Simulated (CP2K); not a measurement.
# BClO (boron chloride oxide): r2SCAN/SZV-MOLOPT-SR-GTH (core potential)

Aim: energy and gradient of BClO (boron chloride oxide). 

Program for the calculation: CP2K 2026.2.

## 1. The system as given

The species is BClO (3 atoms), meant as a singlet with charge 0. SMILES: `O=BCl`. Geometry: relaxed at GFN2-xTB.

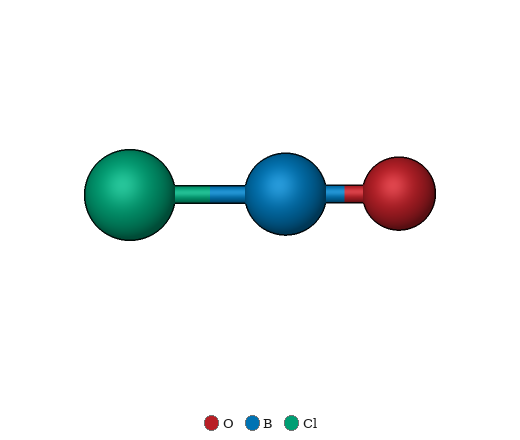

The structure, seen from a chosen angle (oxygen red, boron blue, chlorine teal).

## 2. Energy and gradient at r2SCAN/SZV-MOLOPT-SR-GTH (core potential)

Input file molecule.xyz:

```xyz
3

O      1.019560     0.606200     0.626990
B      0.113080     0.066620     0.069470
Cl    -1.132640    -0.672810    -0.696460
```

Input file mol.inp:

```
&GLOBAL
  PROJECT_NAME mol
  RUN_TYPE ENERGY_FORCE
  PRINT_LEVEL MEDIUM
&END

&FORCE_EVAL
  METHOD QUICKSTEP
  &DFT
    BASIS_SET_FILE_NAME BASIS_MOLOPT
    POTENTIAL_FILE_NAME POTENTIAL_UZH
    # Quickstep
    &QS
      METHOD GPW
      EPS_DEFAULT 1.0E-10
    &END
    &MGRID
      CUTOFF 500
      REL_CUTOFF 50
      NGRIDS 4
    &END
    &POISSON
      PERIODIC NONE
      POISSON_SOLVER WAVELET
    &END
    &SCF
      SCF_GUESS ATOMIC
      EPS_SCF 1.0E-06
      MAX_SCF 150
      ADDED_MOS 3
      &DIAGONALIZATION
        ALGORITHM STANDARD
      &END
      &MIXING
        METHOD DIRECT_P_MIXING
        ALPHA 0.4
      &END
    &END
    &XC
      &XC_FUNCTIONAL
        &MGGA_X_R2SCAN
        &END
        &MGGA_C_R2SCAN
        &END
      &END
    &END
    &PRINT
      &MOMENTS
        PERIODIC F
        REFERENCE COM
        MAX_MOMENT 1
      &END
      &MO ON
        ENERGIES T
        OCCUPATION_NUMBERS T
        NDIGITS 6
        &EACH
          QS_SCF 0
        &END
        ADD_LAST NUMERIC
      &END
      &HIRSHFELD OFF
      &END
    &END
  &END
  &SUBSYS
    # box in angstrom
    &CELL
      ABC 10.4 10.4 10.4
      PERIODIC NONE
    &END
    &TOPOLOGY
      COORD_FILE_NAME molecule.xyz
      COORD_FILE_FORMAT XYZ
      &CENTER_COORDINATES
      &END
    &END
    &KIND O
      BASIS_SET SZV-MOLOPT-SR-GTH-q6
      POTENTIAL GTH-SCAN-q6
    &END
    &KIND B
      BASIS_SET SZV-MOLOPT-SR-GTH-q3
      POTENTIAL GTH-SCAN-q3
    &END
    &KIND Cl
      BASIS_SET SZV-MOLOPT-SR-GTH-q7
      POTENTIAL GTH-SCAN-q7
    &END
  &END
  &PRINT
    &FORCES ON
    &END
  &END
&END
```

Launch:

```console
$ OMP_NUM_THREADS=2 cp2k.psmp mol.inp > mol.out
```

The log of the run:

```text
CP2K| version string:                                       CP2K version 2026.2
[...]
 GLOBAL| Method name                                                        CP2K
[...]
 GLOBAL| Run type                                                   ENERGY_FORCE
[...]
 DFT| Spin restricted Kohn-Sham (RKS) calculation                            RKS
 DFT| Multiplicity                                                             1
[...]
 DFT| Charge                                                                   0
[...]
 FUNCTIONAL| MGGA_X_R2SCAN:
[...]
 FUNCTIONAL| MGGA_C_R2SCAN:
[...]
 QS| Method:                                                                 GPW
[...]
 QS| Density cutoff [a.u.]:                                                250.0
[...]
 QS| Relative density cutoff [a.u.]:                                        25.0
[...]
                             - Atoms:                                          3
[...]
                             - Spherical basis functions:                     12
[...]
 Number of electrons:                                                         16
[...]
     1 P_Mix/Diag. 0.40E+00    3.9     1.74946522       -33.6165393285 -3.36E+01
[...]
    14 DIIS/Diag.  0.41E-06    2.9     0.00000025       -33.7117094941 -2.41E-10
  *** SCF run converged in    14 steps ***
[...]
  Overlap energy of the core charge distribution:               0.00001779958970
  Self energy of the core charge distribution:                -82.61601755434967
  Core Hamiltonian energy:                                     21.63869195186073
  Hartree energy:                                              34.66057877962767
  Exchange-correlation energy:                                 -7.39498047085722
  Total energy:                                               -33.71170949412879
[...]
                     Mulliken Population Analysis
 #  Atom  Element  Kind  Atomic population                           Net charge
       1     O        1          6.529152                             -0.529152
       2     B        2          2.436480                              0.563520
       3     Cl       3          7.034368                             -0.034368
 # Total charge                             16.000000                 -0.000000
[...]
  Dipole moment [Debye]
    X= -0.1722112E+01 Y= -0.1026086E+01 Z= -0.1059564E+01  Total=      2.2674215
 ENERGY| Total FORCE_EVAL ( QS ) energy [hartree]            -33.711709494076061
 FORCES| Atomic forces [hartree/bohr]
 FORCES|   Atom     x               y               z               |f|
 FORCES|      1  1.33667830E-01  7.89427590E-02  8.29876044E-02   1.76028379E-01
 FORCES|      2 -4.92206892E-02 -2.92976330E-02 -3.02681533E-02   6.47857133E-02
 FORCES|      3 -8.40307745E-02 -4.99036206E-02 -5.17891587E-02   1.10605874E-01
 FORCES| Sum     4.16365836E-04 -2.58494635E-04  9.30292406E-04
 FORCES| Total atomic force                                       1.05148654E-03
[...]
```

It took 50 s on 2 threads of Intel Xeon Platinum 8488C (Sapphire Rapids), shared host; peak memory 1.2 GiB.

## 3. What came out

At r2SCAN/SZV-MOLOPT-SR-GTH (core potential):

```
                quantity         value
            total energy  -33.71171 Eh
           dipole moment        2.27 D
             HOMO energy      -9.44 eV
             LUMO energy       0.19 eV
           HOMO–LUMO gap       9.63 eV
largest force on an atom    9.052 eV/Å
```

The largest force is 9.05 eV/Å: too large for a shape near rest; a basis without polarisation functions on a geometry from another level can give that.
